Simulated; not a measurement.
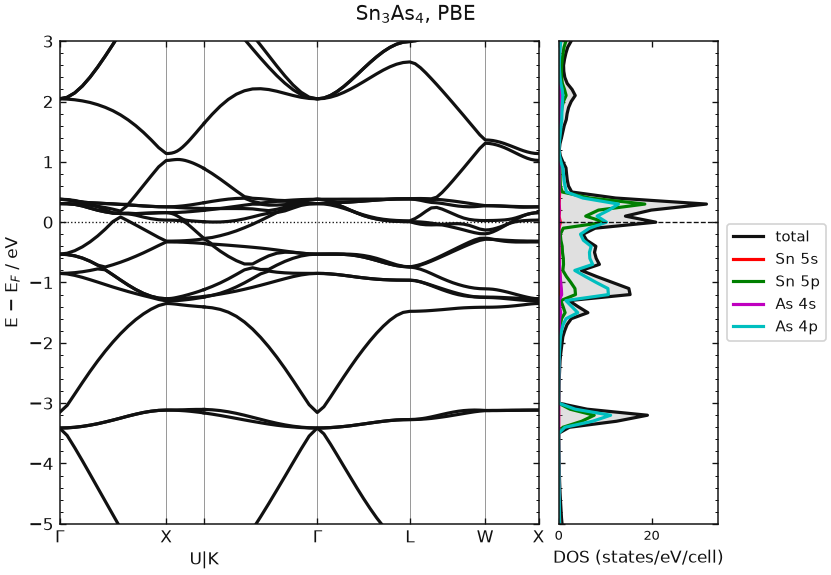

Band structure and density of states of Sn₃As₄, space group F-43m, 7 atoms in the cell. Computed with an electronic-structure code: DFT PBE, scalar-relativistic, plane waves, PAW, no spin polarisation, 6×6×6 k mesh, 420 eV cutoff, Gaussian smearing of 0.1 eV. Energies are counted from the Fermi level. The partial curves are projected on Löwdin-orthogonalised atomic shells.

A metal: bands cross the Fermi level along this path. The last band that the electron count would fill rises to 0.31 eV above the Fermi level at Γ, leaving holes there, and the next band dips to 0.13 eV below it at W, holding electrons: an overlap of 0.44 eV. At Γ the nearest levels lie 0.53 eV below and 0.31 eV above the Fermi level. 3 bands within 1.5 eV of the Fermi level are narrower than 0.3 eV along the path; they lie between 0.0 and 0.4 eV and signal localised states.

The structure is an invented one, so it need not be a known or stable phase. The run has no spin polarisation, and a density of states this high at the Fermi level may favour a magnetic state.

The PBE single point behind this (7 atoms in its input) took 4.7 min (wall time) on one thread of Intel Xeon at 2.7 GHz, with a peak memory of 1.5 GiB. The host was shared, so the time is rough. The program was a development build.
